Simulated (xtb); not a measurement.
# One shape, several levels: CH3AlFO (SMILES C[O][Al][F])

We compute a comparison of 3 runs (GFN-FF, GFN0-xTB, GFN1-xTB) of CH3AlFO. 

The results are computed with xtb 6.7.1.

3 further runs of the same task are left out: 3 set aside as unsound or not needed.

## 1. The molecule

The species is CH3AlFO (7 atoms), meant as a doublet with charge 0. As SMILES, `C[O][Al][F]`. The shape was relaxed beforehand at GFN2-xTB. This is one conformer, not always the lowest.

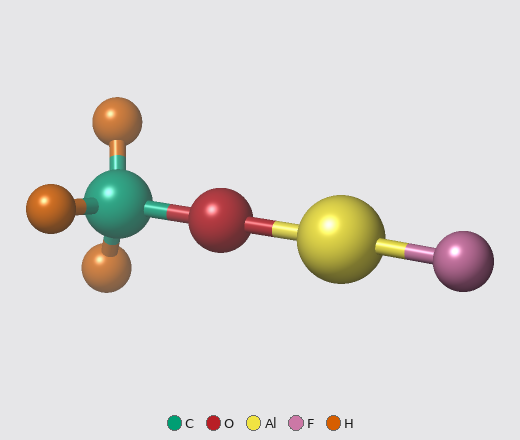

Viewed from a chosen angle; carbon teal, oxygen red, aluminium yellow, fluorine pink, hydrogen orange.

## 2. Energy and forces at GFN-FF (run 1)

Input file geom.xyz:

```xyz
7

C      0.27938200     1.10684500     0.16243900
O     -0.04280200    -0.24877100    -0.03921700
Al    -0.43428100    -1.84192600    -0.27275100
F     -0.82932900    -3.45737000    -0.54110700
H      0.84520700     1.21270200     1.08887700
H      0.88078900     1.46728500    -0.67279600
H     -0.63766600     1.69323600     0.22885500
```

Launch:

```bash
$ xtb geom.xyz --grad -c 0 --uhf 1 --gfnff | tee run.log
```

Log:

```text
* xtb version 6.7.1
[...]
         ::                     SUMMARY                     ::
         :::::::::::::::::::::::::::::::::::::::::::::::::::::
         :: total energy              -0.854782869573 Eh    ::
         :: gradient norm              0.059639948841 Eh/a0 ::
         ::.................................................::
         :: bond energy               -0.810489011091 Eh    ::
         :: angle energy               0.000090670845 Eh    ::
         :: torsion energy             0.000000000000 Eh    ::
         :: repulsion energy           0.041481231634 Eh    ::
         :: electrostat energy        -0.084145113302 Eh    ::
         :: dispersion energy         -0.001971791891 Eh    ::
         :: HB energy                  0.000000000000 Eh    ::
         :: XB energy                  0.000000000000 Eh    ::
         :: bonded atm energy          0.000251144232 Eh    ::
         :: external energy            0.000000000000 Eh    ::
         :: add. restraining           0.000000000000 Eh    ::
         :: total charge              -0.000000000000 e     ::
[...]
molecular dipole:
                 x           y           z       tot (Debye)
 q only:        0.344       1.433       0.231       3.791
           -------------------------------------------------
          | TOTAL ENERGY               -0.854782869573 Eh   |
          | GRADIENT NORM               0.059639948841 Eh/α |
           -------------------------------------------------
########################################################################
[WARNING] Runtime exception occurred
-1- gfnff_setup: Could not read topology file.
########################################################################
[...]
```

Standard error:

```text
normal termination of xtb
```

It took 0.035 s on 1 thread of Intel Xeon Platinum 8488C (Sapphire Rapids), shared host.

## 3. Energy and forces at GFN0-xTB (run 2)

Input file mol.xyz:

```xyz
7
CH3AlFO
C      0.27938     1.10685     0.16244
O     -0.04280    -0.24877    -0.03922
Al    -0.43428    -1.84193    -0.27275
F     -0.82933    -3.45737    -0.54111
H      0.84521     1.21270     1.08888
H      0.88079     1.46728    -0.67280
H     -0.63767     1.69324     0.22886
```

Launch:

```bash
$ xtb mol.xyz --gfn 0 --uhf 1 --grad > mol.out
```

Log:

```text
* xtb version 6.7.1
[...]
          :  # basis functions                  28          :
[...]
          :  # electrons                        23          :
[...]
 Zeroth order Hamiltonian       ...        0 min,  0.000 sec ( 15.665%)
[...]
         ::                     SUMMARY                     ::
         :::::::::::::::::::::::::::::::::::::::::::::::::::::
         :: total energy             -12.181180397584 Eh    ::
         :: gradient norm              0.024026105936 Eh/a0 ::
         :: HOMO-LUMO gap              4.617344945322 eV    ::
         ::.................................................::
         :: H0 energy                -12.160869238482 Eh    ::
         :: repulsion energy           0.088651415401 Eh    ::
         :: electrostat energy        -0.095218325119 Eh    ::
         :: -> Gsolv                   0.000000000000 Eh    ::
         ::    -> Gsasa                0.000000000000 Eh    ::
         ::    -> Gshift               0.000000000000 Eh    ::
         :: dispersion energy         -0.001177564521 Eh    ::
         :: short-range corr.         -0.012566684863 Eh    ::
         :: add. restraining           0.000000000000 Eh    ::
         :: total charge               0.000000000000 e     ::
         :::::::::::::::::::::::::::::::::::::::::::::::::::::
[...]
        12        1.0000           -0.3257447              -8.8640 (HOMO)
        13                         -0.1560604              -4.2466 (LUMO)
[...]
     #   Z          covCN         q      C6AA      α(0)
     1   6 C        3.631    -0.018    23.756     7.092
     2   8 O        1.585    -0.434    21.411     6.256
     3  13 Al       1.414     0.425   265.760    39.070
     4   9 F        0.672    -0.250    11.829     3.964
     5   1 H        0.924     0.092     1.856     2.131
     6   1 H        0.924     0.092     1.855     2.130
     7   1 H        0.924     0.092     1.857     2.131
[...]
     #   Z sym  total        # sym  WBO       # sym  WBO       # sym  WBO
 ---------------------------------------------------------------------------
     1   6 C    3.950 --     7 H    0.983     6 H    0.983     5 H    0.983
                             2 O    0.980
     2   8 O    2.127 --     3 Al   1.083     1 C    0.980
     3  13 Al   2.056 --     2 O    1.083     4 F    0.949
     4   9 F    0.966 --     3 Al   0.949
     5   1 H    0.997 --     1 C    0.983
     6   1 H    0.997 --     1 C    0.983
     7   1 H    0.997 --     1 C    0.983
 ---------------------------------------------------------------------------
[...]
          | TOTAL ENERGY              -12.181180397584 Eh   |
          | GRADIENT NORM               0.024026105936 Eh/α |
          | HOMO-LUMO GAP               4.617344945322 eV   |
           -------------------------------------------------
[...]
```

Standard error:

```text
normal termination of xtb
```

Run time: 0.039 s. Hardware: 1 thread of Intel Xeon Platinum 8488C (Sapphire Rapids), shared host.

## 4. Energy and gradient at GFN1-xTB (run 3)

Input file mol.coord:

```
$coord
      0.527955464150      2.091633912411      0.306965221958  c
     -0.080884057586     -0.470109057749     -0.074109389429  o
     -0.820672151129     -3.480735681827     -0.515424690218  al
     -1.567204677210     -6.533482411497     -1.022544034118  f
      1.597209748617      2.291674650786      2.057679313404  h
      1.664449983583      2.772766796772     -1.271400177744  h
     -1.205014098986      3.199752304357      0.432473272251  h
$end
```

Launch:

```bash
$ xtb mol.coord --json --uhf 1 --gfn 1 --grad -P 1 | tee run.log
```

Log:

```text
* xtb version 6.7.1
[...]
          :  # basis functions                  28          :
[...]
          :  # electrons                        23          :
[...]
          :  Hamiltonian                  GFN1-xTB          :
[...]
          :  net charge                          0          :
          :  unpaired electrons                  1          :
[...]
   *** convergence criteria satisfied after 9 iterations ***
[...]
         ::                     SUMMARY                     ::
         :::::::::::::::::::::::::::::::::::::::::::::::::::::
         :: total energy             -14.925636790006 Eh    ::
         :: gradient norm              0.035249326717 Eh/a0 ::
         :: HOMO-LUMO gap              6.481706703437 eV    ::
         ::.................................................::
         :: SCC energy               -15.001960760918 Eh    ::
         :: -> electrostatic           0.066739490497 Eh    ::
         :: repulsion energy           0.077766602679 Eh    ::
         :: dispersion energy         -0.001442631767 Eh    ::
         :: halogen bond corr.         0.000000000000 Eh    ::
         :: add. restraining           0.000000000000 Eh    ::
         :: total charge               0.000000000000 e     ::
         :::::::::::::::::::::::::::::::::::::::::::::::::::::
[...]
        12        1.0000           -0.3761138             -10.2346 (HOMO)
        13                         -0.1379154              -3.7529 (LUMO)
[...]
     #   Z sym  total        # sym  WBO       # sym  WBO       # sym  WBO
 ---------------------------------------------------------------------------
     1   6 c    3.925 --     7 h    0.981     5 h    0.981     6 h    0.981
                             2 o    0.920
     2   8 o    2.194 --     3 al   1.205     1 c    0.920
     3  13 al   2.388 --     2 o    1.205     4 f    1.107
     4   9 f    1.147 --     3 al   1.107
     5   1 h    1.010 --     1 c    0.981
     6   1 h    1.010 --     1 c    0.981
     7   1 h    1.010 --     1 c    0.981
 ---------------------------------------------------------------------------
[...]
          | TOTAL ENERGY              -14.925636790006 Eh   |
          | GRADIENT NORM               0.035249326717 Eh/α |
          | HOMO-LUMO GAP               6.481706703437 eV   |
           -------------------------------------------------
[...]
```

Standard error:

```text
normal termination of xtb
```

It took 0.039 s on 1 thread of Intel Xeon Platinum 8488C (Sapphire Rapids), shared host.

## 5. Overview of the runs

| run | level | energy (Eh) | dipole moment (D) | dispersion energy (kJ/mol) | largest force (eV/Å) | wall time |
| --- | --- | --- | --- | --- | --- | --- |
| 1 | GFN-FF | -0.854783 | 3.79 | -5.18 | 2.565 | 0.035 s |
| 2 | GFN0-xTB | -12.181180 | 1.65 | -3.09 | 1.103 | 0.039 s |
| 3 | GFN1-xTB | -14.925637 | 2.56 | -3.79 | 1.232 | 0.039 s |

## 6. Outcome

```
                          quantity         value
               run 3: total energy  -14.92564 Eh
              run 3: dipole moment        2.56 D
run 3: HOMO energy (partly filled)     -10.23 eV
                run 3: LUMO energy      -3.75 eV
          run 3: dispersion energy  -3.79 kJ/mol
   run 3: largest force on an atom    1.232 eV/Å
```

What this shows: The dipole moment (its size) runs from 1.65 D (GFN0-xTB) to 3.79 D (GFN-FF). Force-field and semi-empirical energies have zeros of their own, so their totals don't compare. All runs together took 0.11 s, the longest 0.039 s.
